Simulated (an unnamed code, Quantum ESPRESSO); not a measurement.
# honeycomb GaAs, 1 layer in a field-effect set-up, part 2 of 7

How rigid are the bands of honeycomb GaAs, 1 layer under field-effect doping?

Quantum ESPRESSO 7.5; plane-wave DFT, PBE, GBRV ultrasoft pseudopotentials; geometry by the unnamed code with PAW datasets.

So far. Step 2 (Relaxation with the unnamed code): Little changed from the start: no atom moved by 0.005 Å and no cell edge by 0.1 %.

## (3) Self-consistent run: neutral sheet, no gate

The neutral sheet is the reference for densities and bands.

Level of this step: plane-wave DFT, PBE, GBRV ultrasoft pseudopotentials (Quantum ESPRESSO 7.5).

The input, g0.in:

```
&control
  prefix = 'g0'
  outdir = './out'
  pseudo_dir = './pseudo'
  calculation = 'scf'
  tprnfor = .true.
  tefield = .true.
  dipfield = .true.
/
&system
  ibrav = 0
  nat = 2
  ntyp = 2
  ecutwfc = 40
  ecutrho = 200
  occupations = 'smearing'
  smearing = 'fd'
  degauss = 0.004
  edir = 3
  emaxpos = 0.244864
  eopreg = 0.01
  eamp = 0.0
  nbnd = 18
/
&electrons
  conv_thr = 1e-07
  mixing_beta = 0.4
  electron_maxstep = 120
  mixing_mode = 'local-TF'
/
ATOMIC_SPECIES
  As  74.9216  as_pbe_v1.uspp.F.UPF
  Ga  69.7230  ga_pbe_v1.4.uspp.F.UPF
CELL_PARAMETERS angstrom
  4.04681000351849 -0.00000000000000 -0.00000000000000
  -2.02340500175925 3.50464026733601 0.00000000000000
  -0.00000000000000 -0.00000000000000 22.58000000000000
ATOMIC_POSITIONS crystal
  As  0.666666666667 0.333333333333 0.487168838850
  Ga  0.333333333333 0.666666666667 0.512831161150
K_POINTS automatic
  12 12 1 0 0 0
```

Launch:

```bash
OMP_NUM_THREADS=1 mpirun -n 4 pw.x -nk 4 -in g0.in > g0.out
```

Output:

```text
Program PWSCF v.7.5 starts
[citation notice left out]

     Parallel version (MPI & OpenMP), running on       4 processor cores
     Number of MPI processes:                 4
     Threads/MPI process:                     1

     MPI processes distributed on     1 nodes
[...]
Current dimensions of program PWSCF are:
     Max number of different atomic species (ntypx) = 10
     Max number of k-points (npk) =  40000
     Max angular momentum in pseudopotentials (lmaxx) =  4
     Presently no symmetry can be used with electric field

     K-points division:     npool     =       4
     Subspace diagonalization in iterative solution of the eigenvalue problem:
     a serial algorithm will be used

     G-vector sticks info
     --------------------
     sticks:   dense  smooth     PW     G-vecs:    dense   smooth      PW
     Sum         805     649    199               103165    74043   13291

     Using Slab Decomposition

     bravais-lattice index     =            0
     lattice parameter (alat)  =       7.6474  a.u.
     unit-cell volume          =    2161.1096 (a.u.)^3
     number of atoms/cell      =            2
     number of atomic types    =            2
     number of electrons       =        24.00
     number of Kohn-Sham states=           18
     kinetic-energy cutoff     =      40.0000  Ry
     charge density cutoff     =     200.0000  Ry
     scf convergence threshold =      1.0E-07
     mixing beta               =       0.4000
     number of iterations used =            8  local-TF  mixing
     Exchange-correlation=  SLA  PW   PBX  PBC
                           (   1   4   3   4   0   0   0)

     celldm(1)=   7.647363  celldm(2)=   0.000000  celldm(3)=   0.000000
     celldm(4)=   0.000000  celldm(5)=   0.000000  celldm(6)=   0.000000

     crystal axes: (cart. coord. in units of alat)
               a(1) = (   1.000000  -0.000000  -0.000000 )
               a(2) = (  -0.500000   0.866025   0.000000 )
               a(3) = (  -0.000000  -0.000000   5.579704 )

     reciprocal axes: (cart. coord. in units 2 pi/alat)
               b(1) = (  1.000000  0.577350  0.000000 )
               b(2) = (  0.000000  1.154701  0.000000 )
               b(3) = (  0.000000  0.000000  0.179221 )

     PseudoPot. # 1 for As read from file:
     ./pseudo/as_pbe_v1.uspp.F.UPF
     Pseudo is Ultrasoft + core correction, Zval =  5.0
     Generated by new atomic code, or converted to UPF format
     Using radial grid of  875 points,  6 beta functions with:
                l(1) =   0
                l(2) =   0
                l(3) =   1
                l(4) =   1
                l(5) =   2
                l(6) =   2
     Q(r) pseudized with  8 coefficients,  rinner =    1.300   1.300   1.300
                                                       1.300   1.300

     PseudoPot. # 2 for Ga read from file:
     ./pseudo/ga_pbe_v1.4.uspp.F.UPF
     Pseudo is Ultrasoft + core correction, Zval = 19.0
     Generated by new atomic code, or converted to UPF format
     Using radial grid of  871 points,  6 beta functions with:
                l(1) =   0
                l(2) =   0
                l(3) =   1
                l(4) =   1
                l(5) =   2
                l(6) =   2
     Q(r) pseudized with  8 coefficients,  rinner =    1.250   1.250   1.250
                                                       1.250   1.250

     atomic species   valence    mass     pseudopotential
     As                5.00    74.92160     As( 1.00)
     Ga               19.00    69.72300     Ga( 1.00)

     No symmetry found

   Cartesian axes

     site n.     atom                  positions (alat units)
         1        As     tau(   1) = (   0.5000000   0.2886751   2.7182577  )
         2        Ga     tau(   2) = (  -0.0000000   0.5773503   2.8614458  )

     number of k points=    74  Fermi-Dirac smearing, width (Ry)=  0.0040
                       cart. coord. in units 2pi/alat
        k(    1) = (   0.0000000   0.0000000   0.0000000), wk =   0.0138889
        k(    2) = (   0.0000000   0.0962250   0.0000000), wk =   0.0277778
        k(    3) = (   0.0000000   0.1924501   0.0000000), wk =   0.0277778
        k(    4) = (   0.0000000   0.2886751   0.0000000), wk =   0.0277778
        k(    5) = (   0.0000000   0.3849002   0.0000000), wk =   0.0277778
        k(    6) = (   0.0000000   0.4811252   0.0000000), wk =   0.0277778
        k(    7) = (   0.0000000  -0.5773503   0.0000000), wk =   0.0138889
        k(    8) = (   0.0833333   0.0481125   0.0000000), wk =   0.0277778
        k(    9) = (   0.0833333   0.1443376   0.0000000), wk =   0.0277778
        k(   10) = (   0.0833333   0.2405626   0.0000000), wk =   0.0277778
[...]
k(   74) = (  -0.5000000  -0.8660254   0.0000000), wk =   0.0138889

     Dense  grid:   103165 G-vectors     FFT dimensions: (  36,  36, 200)

     Smooth grid:    74043 G-vectors     FFT dimensions: (  32,  32, 180)

     Initial potential from superposition of free atoms

     starting charge      22.9998, renormalised to      24.0000

     negative rho (up, down):  3.174E-03 0.000E+00

     Adding external electric field

     Computed dipole along edir(3) :
        Dipole                0.2378 Ry au,          0.6045 Debye
        Dipole field          0.0014 Ry au,

        Potential amp.       -0.1168 Ry
        Total length         42.2433 bohr

     Starting wfcs are   16 randomized atomic wfcs +    2 random wfcs

     Self-consistent Calculation

     iteration #  1     ecut=    40.00 Ry     beta= 0.40
     Davidson diagonalization with overlap
     ethr =  1.00E-02,  avg # of iterations = 10.4

     negative rho (up, down):  3.060E-02 0.000E+00

     Adding external electric field

     Computed dipole along edir(3) :
        Dipole                0.4115 Ry au,          1.0458 Debye
        Dipole field          0.0024 Ry au,

        Potential amp.       -0.2021 Ry
        Total length         42.2433 bohr

     total energy              =    -455.20817378 Ry
     estimated scf accuracy    <       6.92453683 Ry

     iteration #  2     ecut=    40.00 Ry     beta= 0.40
[...]
negative rho (up, down):  4.786E-02 0.000E+00

[...]
total energy              =    -455.60718336 Ry
     estimated scf accuracy    <       0.00350403 Ry

     iteration # 10     ecut=    40.00 Ry     beta= 0.40
[...]
negative rho (up, down):  2.021E-02 0.000E+00

[...]
Dipole                0.4351 Ry au,          1.1059 Debye
[...]
total energy              =    -455.60680195 Ry
     estimated scf accuracy    <       0.00233185 Ry

     iteration # 11     ecut=    40.00 Ry     beta= 0.40
[...]
negative rho (up, down):  1.631E-02 0.000E+00

[...]
Dipole                0.3873 Ry au,          0.9844 Debye
[...]
total energy              =    -455.60613402 Ry
     estimated scf accuracy    <       0.00177962 Ry

     iteration # 12     ecut=    40.00 Ry     beta= 0.40
[...]
c_bands:  1 eigenvalues not converged
[...]
negative rho (up, down):  1.270E-02 0.000E+00

[...]
Dipole                0.3286 Ry au,          0.8353 Debye
[...]
total energy              =    -455.60582917 Ry
     estimated scf accuracy    <       0.00100838 Ry

     iteration # 13     ecut=    40.00 Ry     beta= 0.40
[...]
negative rho (up, down):  6.229E-03 0.000E+00

[...]
Dipole                0.1536 Ry au,          0.3904 Debye
[...]
total energy              =    -455.60521270 Ry
     estimated scf accuracy    <       0.00060834 Ry

     iteration # 14     ecut=    40.00 Ry     beta= 0.40
[...]
c_bands:  1 eigenvalues not converged
     c_bands:  1 eigenvalues not converged
[...]
negative rho (up, down):  3.294E-03 0.000E+00

[...]
Dipole                0.1267 Ry au,          0.3221 Debye
[...]
total energy              =    -455.60513424 Ry
     estimated scf accuracy    <       0.00008531 Ry

     iteration # 15     ecut=    40.00 Ry     beta= 0.40
[...]
negative rho (up, down):  2.998E-03 0.000E+00

[...]
Dipole                0.1287 Ry au,          0.3271 Debye
[...]
total energy              =    -455.60512584 Ry
     estimated scf accuracy    <       0.00003960 Ry

     iteration # 16     ecut=    40.00 Ry     beta= 0.40
[...]
negative rho (up, down):  7.381E-04 0.000E+00

[...]
Dipole                0.1133 Ry au,          0.2881 Debye
[...]
total energy              =    -455.60511746 Ry
     estimated scf accuracy    <       0.00001998 Ry

     iteration # 17     ecut=    40.00 Ry     beta= 0.40
[...]
negative rho (up, down):  6.400E-04 0.000E+00

[...]
Dipole                0.1127 Ry au,          0.2864 Debye
[...]
total energy              =    -455.60511624 Ry
     estimated scf accuracy    <       0.00000227 Ry

     iteration # 18     ecut=    40.00 Ry     beta= 0.40
[...]
negative rho (up, down):  5.832E-04 0.000E+00

[...]
Dipole                0.1127 Ry au,          0.2865 Debye
[...]
total energy              =    -455.60511717 Ry
     estimated scf accuracy    <       0.00000054 Ry

     iteration # 19     ecut=    40.00 Ry     beta= 0.40
[...]
negative rho (up, down):  5.650E-04 0.000E+00

[...]
Dipole                0.1120 Ry au,          0.2848 Debye
[...]
total energy              =    -455.60511752 Ry
     estimated scf accuracy    <       0.00000010 Ry

     iteration # 20     ecut=    40.00 Ry     beta= 0.40
[...]
negative rho (up, down):  5.452E-04 0.000E+00

[...]
Dipole                0.1123 Ry au,          0.2855 Debye
[...]
End of self-consistent calculation

          k = 0.0000 0.0000 0.0000 (  9307 PWs)   bands (ev):

   -97.3121 -97.2068 -97.2068 -17.7119 -17.6333 -17.6333 -17.5803 -17.5803
   -14.4051  -5.7813  -3.4492  -3.4492  -2.2143   0.1020   1.4148   1.5663
     2.2977   2.4567

          k = 0.0000 0.0962 0.0000 (  9279 PWs)   bands (ev):

   -97.3120 -97.2068 -97.2068 -17.7106 -17.6347 -17.6321 -17.5809 -17.5791
   -14.3407  -5.8231  -4.1832  -3.5822  -1.4925   0.1800   1.4902   1.5625
     1.6632   2.3488

          k = 0.0000 0.1925 0.0000 (  9237 PWs)   bands (ev):

   -97.3120 -97.2067 -97.2067 -17.7080 -17.6378 -17.6292 -17.5828 -17.5756
   -14.1520  -6.2543  -4.8000  -3.9003  -0.8276   0.3009   1.6112   1.7777
     1.9246   2.4782

          k = 0.0000 0.2887 0.0000 (  9215 PWs)   bands (ev):

   -97.3120 -97.2067 -97.2066 -17.7067 -17.6401 -17.6260 -17.5852 -17.5700
   -13.8554  -7.2170  -4.7142  -4.2624  -0.7935   0.2034   1.8933   2.2567
     2.3043   3.0507

          k = 0.0000 0.3849 0.0000 (  9223 PWs)   bands (ev):

   -97.3120 -97.2067 -97.2067 -17.7082 -17.6401 -17.6237 -17.5874 -17.5634
   -13.4914  -8.1906  -4.5700  -4.3710  -1.0689  -0.1191   2.1318   2.8149
     2.8865   3.7195

          k = 0.0000 0.4811 0.0000 (  9228 PWs)   bands (ev):

   -97.3120 -97.2068 -97.2066 -17.7108 -17.6388 -17.6225 -17.5889 -17.5581
   -13.1520  -8.9211  -4.7708  -3.9930  -1.3922  -0.4860   2.6149   3.5428
     3.6324   4.1809

[...]
the Fermi energy is    -2.7288 ev

!    total energy              =    -455.60511754 Ry
     estimated scf accuracy    <       0.00000004 Ry
     smearing contrib. (-TS)   =      -0.00000010 Ry
     internal energy E=F+TS    =    -455.60511744 Ry

     The total energy is F=E-TS. E is the sum of the following terms:
     one-electron contribution =   -1253.22701172 Ry
     hartree contribution      =     625.47948599 Ry
     xc contribution           =     -80.00166026 Ry
     ewald contribution        =     252.14399518 Ry
     electric field correction =       0.00007337 Ry

     convergence has been achieved in  20 iterations

     negative rho (up, down):  5.452E-04 0.000E+00

     Forces acting on atoms (cartesian axes, Ry/au):

     atom    1 type  1   force =     0.00000146    0.00000244   -0.00119679
     atom    2 type  2   force =    -0.00000146   -0.00000244    0.00119679

     Total force =     0.001693     Total SCF correction =     0.001321
     SCF correction compared to forces is large: reduce conv_thr to get better values

[...]
=------------------------------------------------------------------------------=
   JOB DONE.
=------------------------------------------------------------------------------=
[key lines of the parts left out:]
Dipole field          0.0007 Ry au,
```

Numbers from this step:

```
free energy                          : -6198.8234 eV
Fermi energy                         : -2.729 eV
dipole along the normal              : 0.05944 e·Å
valence top, on the run's zero       : -3.308 eV
conduction bottom, on the run's zero : -2.214 eV
gap by band count                    : 1.094 eV
```

The run needed 20 iterations to bring the estimated error under 1e-07 Ry.

## (4) Density by pp.x

plot_num = 0 writes the valence density.

The input, g0.rho.in:

```
&inputpp
  prefix = 'g0'
  outdir = './out'
  filplot = 'g0.rho.dat'
  plot_num = 0
/
```

Launch:

```bash
OMP_NUM_THREADS=1 mpirun -n 4 pp.x -in g0.rho.in > g0.rho.out
```

Output:

```text
[banner, memory and clock lines left out]
Program POST-PROC v.7.5 starts

          URL

     ./out/g0.save/

     IMPORTANT: XC functional enforced from input :
     Exchange-correlation= PBE
                           (   1   4   3   4   0   0   0)
     Any further DFT definition will be discarded
     Please, verify this is what you really want

     negative rho (up, down):  5.452E-04 0.000E+00

     Adding external electric field

     Computed dipole along edir(3) :
        Dipole                0.1123 Ry au,          0.2855 Debye
        Dipole field          0.0007 Ry au,

        Potential amp.       -0.0552 Ry
        Total length         42.2433 bohr

     Calling punch_plot, plot_num =   0
     Writing data to file  g0.rho.dat
     Message from routine chdens:
     namelist plot not found or invalid, exiting
```

Numbers from this step:

```
electrons by integration : 24.00 e
```

Mean over planes. Table of valence density, planar mean by z:

```tsv
z (Å)	valence density, planar mean (e/Å³)
6	0
8	4.2e-4
10	0.0931
12	0.554
14	0.00195
16	9.5e-6
```

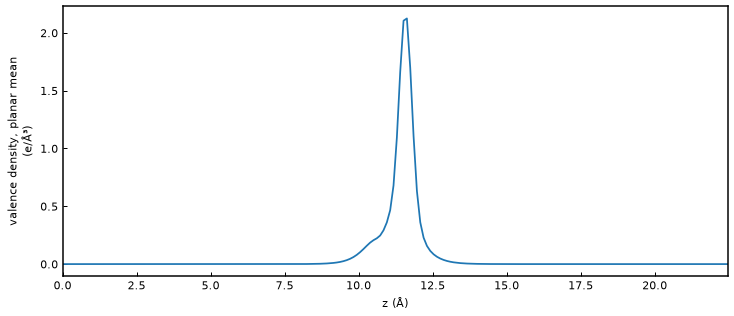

Valence density, planar mean, plotted against z.

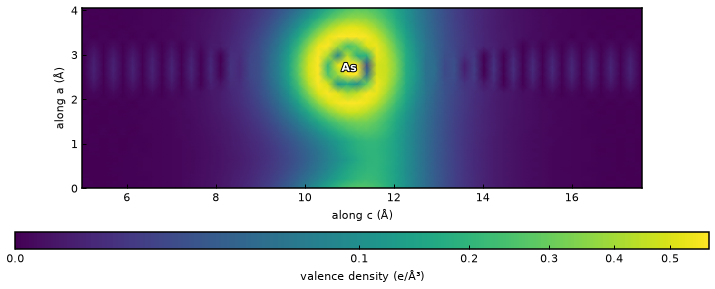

Valence density in the ca plane at fractional y = 0.333, with atoms of As within 0.2 Å of it. It is the smooth field of the valence electrons, not physical close to the nuclei. The colour scale is stretched toward low values. The far vacuum is left out of the map.

## (5) Electrostatic potential

The neutral sheet's potential is written as the reference.

The input, g0.pot.in:

```
&inputpp
  prefix = 'g0'
  outdir = './out'
  filplot = 'g0.pot.dat'
  plot_num = 11
/
```

Launch:

```bash
OMP_NUM_THREADS=1 mpirun -n 4 pp.x -in g0.pot.in > g0.pot.out
```

[end of part 2 of 7]

[Logs are printed without paths, hosts, clocks, repeated set-up lines and the standing remarks that a program may print on its own settings, such as how far it seeks lower states.]

[Hosts, paths, dates, database ids (printed as entryN), source tags and the programs' standing remarks are cut or masked in the printed files.]

[Maps of the electrostatic potential energy from the unnamed code leave out the sawtooth potential of an applied field or a dipole correction, so their vacuum need not be flat; planar profiles and work functions include it.]
